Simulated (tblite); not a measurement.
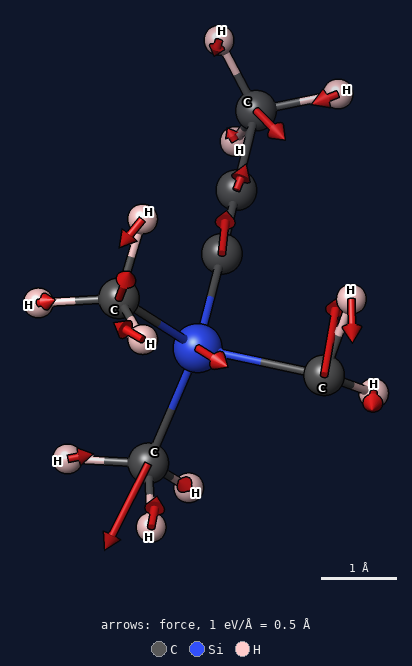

Starting geometry of C6H11Si (multiplicity 2) with the computed forces as red arrows. Style: ball-and-stick. Shown from a free direction.

All numbers below come from GFN2-xTB geometry optimisation, gas phase (tblite 0.8.0). 

### What follows when this structure is relaxed?

It isn't relaxed: the largest force vector, on a C atom, is 2.90 eV/Å. The final displacements follow the starting forces only in part (cosine between the two patterns 0.31). The energy falls by 87.1 kJ/mol in 99 geometry steps. The largest move after the best rigid fit is that of an H atom, 0.71 Å. By element the largest moves are H 0.71 Å, C 0.19 Å, Si 0.17 Å. Near-neighbour distances that change, for instance: C–Si 1.839 → 1.907 Å, C–H 1.127 → 1.076 Å, C–Si 1.858 → 1.906 Å, C–Si 1.899 → 1.853 Å. Among the angles between lasting bonds that change: Si–C–H 103.5° → 122.6°, Si–C–H 104.3° → 122.7°, H–C–H 102.9° → 114.7°. Among other motions, groups turn about C–Si by about 25°. The run took 0.58 s on 1 thread of Arm Neoverse V2, with other jobs on the host.
